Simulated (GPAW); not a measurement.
## H2 in line between two K chains: current against bias, fitted and tested on a withheld row

System: H2 in line between two K chains, 10 K and 2 H in the cell. Cell as run: a = 9.000, b = 9.000, c = 42.122 Å, angles 90.0, 90.0, 90.0°, 12 atoms. From the study “Settings that the conductance of H2 in line between two K chains needs”.

Method: GPAW LCAO, PAW setups; Landauer transmission from Green's functions with principal layers (ASE), zero bias; GPAW LCAO, PAW setups; Landauer transmission from Green's functions with principal layers (ASE), zero bias (GPAW 26.7.0). Settings shared by all rows: szp(dzp) basis, LDA, grid spacing 0.2 Å, smearing width 0.1 eV, energies (-2, 2, 0.05) eV, broadening 0.0001 eV, 1×1×2 SCF mesh, 9 k-points along the leads, period 12.3 Å, temperature 500 K. The geometry was built from estimated bond lengths and not relaxed, so the numbers describe this model structure. The currents use the zero-bias T(E) throughout, which holds only while the bias is small against the distance to the nearest feature.

Current through one cell, from the zero-bias transmission. not self-consistent under bias; the bias window is split evenly.

The table, with one value held back:

```
bias (V)  current (μA)
     0.1          3.38
     0.2          6.73
     0.5         16.28
       1         29.92
     1.5             ?
       2         41.27
```

What current should the row at bias = 1.5 V hold? Fit a suitable law to the other rows.

**Law.** With a transmission fixed at zero bias and a window split evenly, the current is odd in the bias: the first term is the conductance and the next ones follow the change of the transmission across the window. In symbols, I = c1 V + c3 V³ + c5 V⁵, with current in μA.

**Fit.** Least squares on 5 rows gives c1 = 33.5649, c3 = -3.7886 and c5 = 0.13904.

```
bias (V)  computed     fit  computed − fit
     0.1      3.38   3.353           0.027
     0.2      6.73   6.683           0.047
     0.5     16.28  16.313          -0.033
       1     29.92  29.915           0.005
       2     41.27  41.270           0.000
```

In this fit the linear term is a conductance of 0.433 G₀ (G₀ = 77.48 μS).

**Prediction.** At bias = 1.5 V the law predicts 38.617 μA. The computed value is 37.33 μA, 1.287 below the prediction (3.3 % of it). The row lies between fitted rows, so this is an interpolation. The miss is 45 times the rms residual of the fit, 0.029.

So the prediction fails: the law follows the fitted rows but not this one.

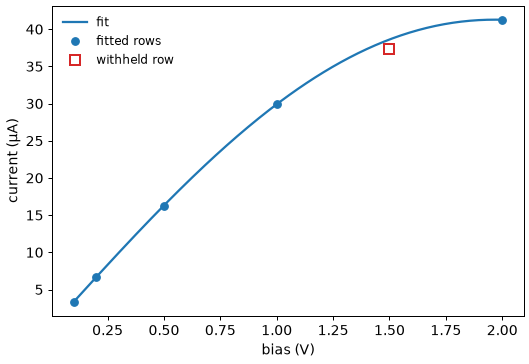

The rows, the fitted law and the withheld row.

Cost of the run (GPAW, transmission, LDA, LCAO, K5H, 12 atoms, k-mesh 1×1×2, basis szp(dzp), transverse mesh 1×1): 2.5 min of wall time on 2 threads of Intel Xeon Platinum 8259CL at 2.50GHz (Skylake/Cascade Lake), shared host.

[Logs are printed without paths, hosts, clocks, repeated set-up lines and the standing remarks that a program may print on its own settings, such as how far it seeks lower states.]

[Hosts, paths, dates, database ids (printed as entryN), source tags and the programs' standing remarks are cut or masked in the printed files.]
